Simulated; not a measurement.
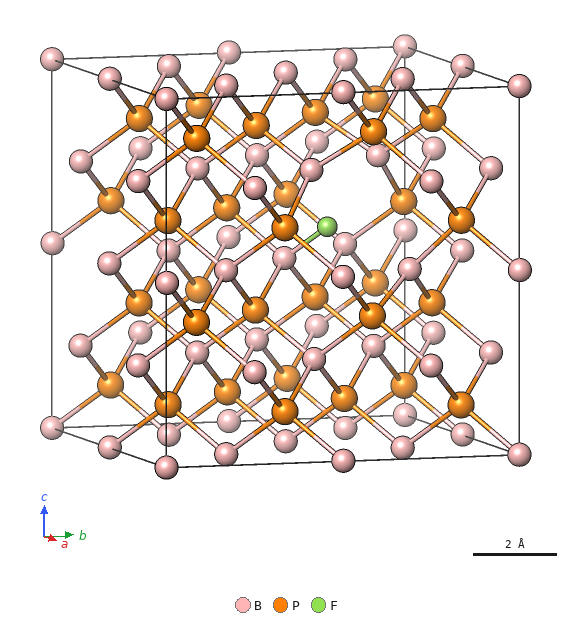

*The input geometry (ball-and-stick view of the cell of the calculation, seen slightly off an axis).*

Near neighbours in the crystal (not all of them lie inside the picture): B has 4 P at 1.95 to 1.97 Å; B has 1 F at 1.44 Å and 3 P at 1.95 Å; B has 3 P at 1.90 Å; P has 4 B at 1.90 to 1.97 Å; F has 1 B at 1.44 Å.

**B32P31F: single-point calculation (part 1 of 2)**

B32P31F (defect cell, 64 atoms in the cell), computed with DFT, HSE06, PAW, plane waves (unnamed code).

## The program's output
```
Pseudopotentials: kind: paw
Functional definition: HSE06
  parameter a = 0.25
  parameter omega = 0.11/bohr
  exchange = pbe_x - a*pbe_x_sr(omega) + a*exact_x_sr(omega)
  correlation = pbe_c
Crystal: 64 atoms, lattice volume = 738.856 Å³
Basis set: ecut = 420 eV, 14411 PW (Γ), exchange–correlation on 128×128×128 points (8 copies of the dense FFT grid, shifted against one another)
Bands: 193, of which v1, the nominal top of the filled ones, is band 129 counted from 1 (128 counted from 0)
Symmetry: 1 space group operations
k-points: 1
Non-local potential: B, projectors of the file, l = 0: 2, l = 1: 2, l = 2: 1
Non-local potential: P, projectors of the file, l = 0: 2, l = 1: 2, l = 2: 2
Non-local potential: F, projectors of the file, l = 0: 2, l = 1: 2, l = 2: 1
PAW form: soft (Blöchl's): semilocal exchange-correlation on the pseudo side does not see the compensation charge
PAW frozen core: B, regenerated for the run's functional, and the local potential with it (the file was generated under x = pbe(κ = 0.804, μ = 0.2195149727645171), c = pbe(β = 0.06672455060314922))
PAW frozen core: P, regenerated for the run's functional, and the local potential with it (the file was generated under x = pbe(κ = 0.804, μ = 0.2195149727645171), c = pbe(β = 0.06672455060314922))
PAW frozen core: F, regenerated for the run's functional, and the local potential with it (the file was generated under x = pbe(κ = 0.804, μ = 0.2195149727645171), c = pbe(β = 0.06672455060314922))
PAW one-centre angular grid: B, 110 points (default); XC on 64 Gauss nodes
PAW one-centre angular grid: P, 110 points (default); XC on 64 Gauss nodes
PAW one-centre angular grid: F, 110 points (default); XC on 64 Gauss nodes
Initial density: superposition of atomic densities (neutral atoms: chi_scale 0, normalization atom), corrected by the library's trained network
Initial wavefunctions: pseudopotential atomic-orbital guess
Functional: x = pbe(κ = 0.804, μ = 0.2195149727645171), c = pbe(β = 0.06672455060314922), warm-up for x = pbe(κ = 0.804, μ = 0.2195149727645171) + 0.25 (exact − pbe) at short range (hse, ω = 0.20786987370883472 Å⁻¹), c = pbe(β = 0.06672455060314922); HSE06 as pw.x's `hse` composes it (authors' and Libxc's form: `xc: wpbeh`)
SCF iter   1: F=—  HF=-29246.368065 eV  |F-HF|=—  |Δ(HF+E_count)|=         —  Δρ=4.12e-3  dr2=1.52e-1  ethr=1.77e-3  ⟨swp⟩=12.0  Hψ=1071  notcnv=0
preconditioner: auto → none  [insulator: Δε(μ)=1.334 eV  Ē_g=10.740 eV  σ=0.010 eV  W_gap=1.00  n_scr=146 (ndim 8)  ℏωp=21.9 eV  f_vac=0.000  D(μ)=0.00/eV (n_scr^D=0)]
SCF iter   2: F=—  HF=-29246.350062 eV  |F-HF|=—  |Δ(HF+E_count)|=   1.80e-2  Δρ=1.77e-3  dr2=1.87e-2  ethr=5.90e-5  ⟨swp⟩=5.0  Hψ=533  notcnv=0
SCF iter   3: F=—  HF=-29246.349743 eV  |F-HF|=—  |Δ(HF+E_count)|=   3.18e-4  Δρ=7.85e-4  dr2=3.55e-3  ethr=7.26e-6  ⟨swp⟩=4.0  Hψ=483  notcnv=0
iter 4 solved again at ethr=5.32e-8 eV; its pass at ethr=1.38e-6 eV (dr2=1.37e-4 eV) is discarded
SCF iter   4: F=-29246.349941 eV  HF=-29246.350014 eV  |F-HF|=7.30e-5  |Δ(HF+E_count)|=   2.71e-4  Δρ=1.33e-4  dr2=1.67e-4  ethr=5.32e-8  ⟨swp⟩=3.0  Hψ=768  notcnv=0
eigensolver tolerance schedule calibrated: the retry pair's looser diagonalisation under-reported the residual by θ = 0.18 (0.13/decade); ethr = c·dr2/N_el runs at the constant in force after the calibration composes with the one it found (an armed cap, an earlier calibration), c = 6.2e-2
SCF 1 stopped early in 4 iterations: F = -29246.349941 eV  dr2 = 1.67e-4
  greatest PAW one-centre occupation: 0.939 electrons in one spin orbital (limit 2), on the F atom at site 63 (counted from 0), in its partial waves of l = 0
Initial density: handed on by an earlier stage of this run
Initial wavefunctions: those handed on with the density
Functional: x = pbe(κ = 0.804, μ = 0.2195149727645171) + 0.25 (exact − pbe) at short range (hse, ω = 0.20786987370883472 Å⁻¹), c = pbe(β = 0.06672455060314922); HSE06 as pw.x's `hse` composes it (authors' and Libxc's form: `xc: wpbeh`)
Exchange kernel: α = 0.2500, screened, ω = 0.2079 Å⁻¹, Wigner–Seitz truncation, v(0) = 852.4845 eV·Å³, q-mesh 1×1×1, nearest image of the exchange supercell L = 9.04 Å, pair-density grid 45×45×45, without the augmentation charges, whose exchange is taken in its separable form (sized by the pseudopotential files, 64×64×64 at the most)
Frozen-core exchange: fock
SCF iter   1: F=—  HF=-29267.311983 eV  |F-HF|=—  |Δ(HF+E_count)|=         —  Δρ=4.73e-3  dr2=1.21e-1  ethr=6.49e-7  ⟨swp⟩=10.0  Hψ=1146  notcnv=0
preconditioner: auto → none  [insulator: Δε(μ)=1.755 eV  Ē_g=12.378 eV  σ=0.010 eV  W_gap=1.00  n_scr=146 (ndim 8)  ℏωp=21.9 eV  f_vac=0.000  D(μ)=0.00/eV (n_scr^D=0)]
SCF iter   2: F=—  HF=-29267.269448 eV  |F-HF|=—  |Δ(HF+E_count)|=   4.25e-2  Δρ=2.55e-3  dr2=2.95e-2  ethr=6.49e-7  ⟨swp⟩=5.0  Hψ=712  notcnv=0
SCF iter   3: F=—  HF=-29267.342400 eV  |F-HF|=—  |Δ(HF+E_count)|=   7.30e-2  Δρ=1.49e-3  dr2=1.06e-2  ethr=6.49e-7  ⟨swp⟩=5.0  Hψ=721  notcnv=0
SCF iter   4: F=—  HF=-29267.339027 eV  |F-HF|=—  |Δ(HF+E_count)|=   3.37e-3  Δρ=3.43e-4  dr2=1.88e-3  ethr=6.49e-7  ⟨swp⟩=4.0  Hψ=547  notcnv=0
SCF iter   5: F=—  HF=-29267.338886 eV  |F-HF|=—  |Δ(HF+E_count)|=   1.41e-4  Δρ=1.77e-4  dr2=1.44e-3  ethr=3.93e-7  ⟨swp⟩=4.0  Hψ=470  notcnv=0
SCF iter   6: F=—  HF=-29267.338662 eV  |F-HF|=—  |Δ(HF+E_count)|=   2.24e-4  Δρ=6.64e-5  dr2=3.24e-4  ethr=2.85e-7  ⟨swp⟩=3.0  Hψ=350  notcnv=0
SCF iter   7: F=—  HF=-29267.340564 eV  |F-HF|=—  |Δ(HF+E_count)|=   1.90e-3  Δρ=2.29e-4  dr2=2.95e-4  ethr=2.64e-8  ⟨swp⟩=5.0  Hψ=602  notcnv=0
SCF iter   8: F=-29267.340465 eV  HF=-29267.340477 eV  |F-HF|=1.24e-5  |Δ(HF+E_count)|=   8.66e-5  Δρ=4.44e-5  dr2=2.09e-5  ethr=2.64e-8  ⟨swp⟩=4.0  Hψ=418  notcnv=0
SCF 2 stopped early in 8 iterations: F = -29267.340465 eV  dr2 = 2.09e-5
  Residual-converged pass: ⟨swp⟩=4.0  Hψ=474  notcnv=0  max |occ|·‖R‖ = 6.0e-6 eV (tolerance 6.7e-6 eV)  dr2=2.10e-5  dr2_onsite=9.58e-7  max |Δocc| = 0.0e0
  greatest PAW one-centre occupation: 0.943 electrons in one spin orbital (limit 2), on the F atom at site 63 (counted from 0), in its partial waves of l = 0
hybrid outer 1: dexx = +8.876e-2 eV, tail = 5.25e-5 eV
SCF iter   1: F=—  HF=-29267.340501 eV  |F-HF|=—  |Δ(HF+E_count)|=         —  Δρ=3.66e-5  dr2=2.89e-5  ethr=1.02e-7  ⟨swp⟩=6.0  Hψ=523  notcnv=0
preconditioner: auto → none  [insulator: Δε(μ)=1.752 eV  Ē_g=12.386 eV  σ=0.010 eV  W_gap=1.00  n_scr=146 (ndim 8)  ℏωp=21.9 eV  f_vac=0.000  D(μ)=0.00/eV (n_scr^D=0)]
SCF iter   2: F=—  HF=-29267.340499 eV  |F-HF|=—  |Δ(HF+E_count)|=   1.71e-6  Δρ=2.18e-5  dr2=2.37e-5  ethr=6.82e-9  ⟨swp⟩=4.0  Hψ=395  notcnv=0
SCF iter   3: F=—  HF=-29267.340496 eV  |F-HF|=—  |Δ(HF+E_count)|=   3.70e-6  Δρ=7.31e-6  dr2=1.96e-6  ethr=5.58e-9  ⟨swp⟩=3.0  Hψ=324  notcnv=0
SCF iter   4: F=—  HF=-29267.340495 eV  |F-HF|=—  |Δ(HF+E_count)|=   1.59e-7  Δρ=2.52e-6  dr2=3.32e-7  ethr=3.59e-10  ⟨swp⟩=3.0  Hψ=364  notcnv=0
SCF iter   5: F=—  HF=-29267.340496 eV  |F-HF|=—  |Δ(HF+E_count)|=   9.28e-7  Δρ=3.70e-6  dr2=2.10e-7  ethr=5.36e-11  ⟨swp⟩=6.0  Hψ=604  notcnv=0
SCF iter   6: F=-29267.340496 eV  HF=-29267.340496 eV  |F-HF|=3.93e-9  |Δ(HF+E_count)|=   4.16e-8  Δρ=8.52e-7  dr2=1.28e-8  ethr=4.90e-11  ⟨swp⟩=4.0  Hψ=347  notcnv=0
SCF 3 converged in 6 iterations: F = -29267.340496 eV  dr2 = 1.28e-8
  Residual-converged pass: ⟨swp⟩=3.0  Hψ=368  notcnv=0  max |occ|·‖R‖ = 2.0e-6 eV (tolerance 2.5e-6 eV)  dr2=1.27e-8  dr2_onsite=2.48e-10  max |Δocc| = 0.0e0
```

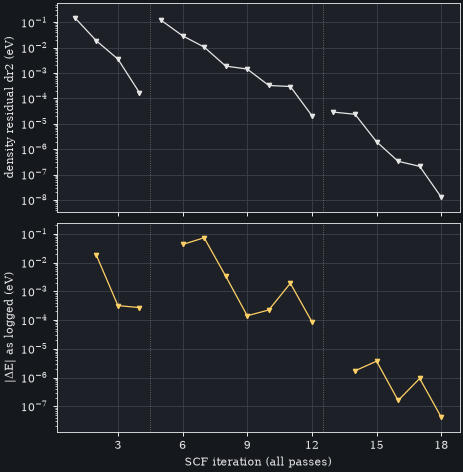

*Convergence of the self-consistent field: density residual dr2 and size of the energy change against the SCF iteration. The run starts with a semilocal functional; after that each stretch between dotted lines is one SCF of the hybrid functional between two exact rebuilds of the exchange operator by the outer loop. Early passes are stopped at a loose threshold.*

The passes take 4, 8 and 6 iterations.

```
hybrid outer 2: dexx = +1.099e-6 eV, tail = 2.82e-8 eV, Δε = 1.01e-3 eV (about 3.54e-5 eV left of the loop's levels), ΔF = 2.31e-3 eV/Å (tail 3.72e-4)
WARN: the filled states extend beyond the cell (their overlap across the Brillouin zone is 0.364, against 0 in a metal and nearly 1 for localised states). With one k-point a hybrid's gap, moments and forces can then be wrong. Use a denser k-mesh, or a larger cell for a defect
NSCF: frozen V_eff on 1 k-points
hybrid SCF converged: 2 outer / 14 inner (+4 warm-up), last move |dexx| = 1.10e-6 eV, tail = 2.82e-8 eV
Stability not checked: this state was not tested for a lower state beside it, because the functional holds exact exchange (a hybrid, or Hartree-Fock), whose exchange loop this test does not read (fock_operator; see scf.lower_state_search)
Free energy (F): -29267.340496 eV
Harris-Foulkes:  -29267.340496 eV  (|F-HF|=3.93e-9)
Internal energy: -29267.340496 eV  (E = F + TS)
E sigma→0 (E₀):  -29267.340496 eV
Fermi energy:    10.282957 eV
--- Per-component energies (eV) ---
  E_band       = 372.788112
  E_kinetic    = 4034.799276
  E_local      = -2827.210348  (includes V_loc(G=0)·N_el)
  E_nonlocal   = 1461.536270
  E_hartree    = 818.881125
  E_xc         = -2493.722252
  E_vxc        = -2644.033550  (∫ρ·V_xc dr)
  E_exx        = -458.135371  (= α·E_x^exact, valence–valence)
  E_paw        = -20487.897622  (= ΣΔE_a)
  E_vpaw       = -373.798705  (= ΣTr[D̂ρ^β])
  E_aug_tail   = 0.002059  (compensation charges beyond the density's cutoff)
  E_ewald      = -9312.816412
  E_core_change = -2.777221  (= ΣΔE_core)
  E_smearing   = -0.000000  (= −TS)
  E_closure    = -0.000000  (closes the sum)
  Σ components = -29267.340496   (vs F -29267.340496, Δ=0.00e0)
--- Forces (eV/Å), atoms counted from 1 ---
  atom   1  B      0.00066813     0.00120867     0.00168305
  atom   2  B     -0.00193816    -0.00122648     0.01331206
  atom   3  B     -0.00151340     0.01485374    -0.00030291
  atom   4  B     -0.00206575     0.01251301     0.01325547
  atom   5  B      0.01689681    -0.00015968     0.00053014
  atom   6  B      0.01234608    -0.00195146     0.01392475
  atom   7  B      0.01296698     0.01346771     0.00006955
  atom   8  B      0.14340949     0.14042154     0.14167164
  atom   9  B     -0.00195269    -0.00117184     0.00232546
  atom  10  B     -0.00141518    -0.00067843     0.02407722
  atom  11  B      0.00032183     0.01179782    -0.00011237
  atom  12  B      0.00442085    -0.00940774     0.01106391
  atom  13  B      0.01223680     0.00188911    -0.00120735
  atom  14  B     -0.00801965     0.00455363     0.01131860
  atom  15  B     -0.01424400    -0.01403508    -0.01325653
  atom  16  B      0.05205532     0.05047314     0.02097668
  atom  17  B      0.00115728     0.00237553    -0.00005809
  atom  18  B     -0.00543452    -0.00019678     0.01011198
  atom  19  B     -0.00004049     0.02778191     0.00034218
  atom  20  B      0.00256042     0.00683819    -0.00682574
  atom  21  B      0.01161263    -0.00405947     0.00271295
  atom  22  B     -0.01049027    -0.01666861    -0.01225411
  atom  23  B     -0.00962743     0.00728036     0.01012686
  atom  24  B      0.05150784     0.02443745     0.04833353
  atom  25  B      0.00304594     0.00015649    -0.00146532
  atom  26  B     -0.00256670    -0.00260936     0.01019317
  atom  27  B     -0.00505741     0.01166960     0.00378161
  atom  28  B     -0.01742602    -0.01001131    -0.01217842
  atom  29  B      0.02918734     0.00010739    -0.00038657
  atom  30  B      0.00728688     0.00341670    -0.00597066
  atom  31  B      0.00731571    -0.01027086     0.01089937
  atom  32  B      0.02994689     0.04412883     0.04282249
  atom  33  P      0.00002874     0.00004448    -0.00089032
  atom  34  P     -0.00528178    -0.00539311    -0.01865725
  atom  35  P     -0.00630019    -0.02684585    -0.00942653
  atom  36  P      0.00250180    -0.00143475    -0.00180285
  atom  37  P     -0.02864526    -0.00663466    -0.00978420
  atom  38  P     -0.00085490     0.00437242    -0.00177861
  atom  39  P     -0.00043203    -0.00112834    -0.00166746
  atom  40  P     -0.00508558    -0.00640065    -0.00614474
  atom  41  P     -0.00071275     0.00014320    -0.00154639
  atom  42  P     -0.00227312     0.00684161    -0.00546615
  atom  43  P      0.00241840     0.00737152    -0.00938862
  atom  44  P      0.00674434    -0.00245729    -0.00521767
  atom  45  P      0.00711402     0.00120678    -0.00938347
  atom  46  P      0.00289157     0.00300273    -0.00761484
  atom  47  P      0.00845959     0.00777047    -0.02209249
  atom  48  P     -0.00564397    -0.00269751    -0.00444072
  atom  49  P     -0.00043761    -0.00087959     0.00642508
  atom  50  P      0.00033394    -0.00069643    -0.00850600
  atom  51  P      0.00077728    -0.00719866     0.00763509
  atom  52  P      0.00506534    -0.00052501    -0.00211626
  atom  53  P      0.00307054    -0.00548725     0.00334283
  atom  54  P      0.00926102    -0.00899204    -0.00236427
  atom  55  P      0.01034500    -0.02320244     0.01054445
  atom  56  P     -0.00308231    -0.00662910    -0.00421420
  atom  57  P     -0.00125963    -0.00070186     0.00773876
  atom  58  P     -0.00111240     0.00602500    -0.00212794
  atom  59  P     -0.00563385     0.00223819     0.00239009
```

Time and hardware: a run of the HSE06 single point behind this (64 atoms in its input) took 1.7 min (wall time) on 7 threads of Arm Neoverse V2. Launch command: `dft run in.yaml --threads 7 --pin off --max-ram 13300MiB --runs-dir r --events-out ev --progress --plain`. The host was shared, and the unnamed code was a development build.
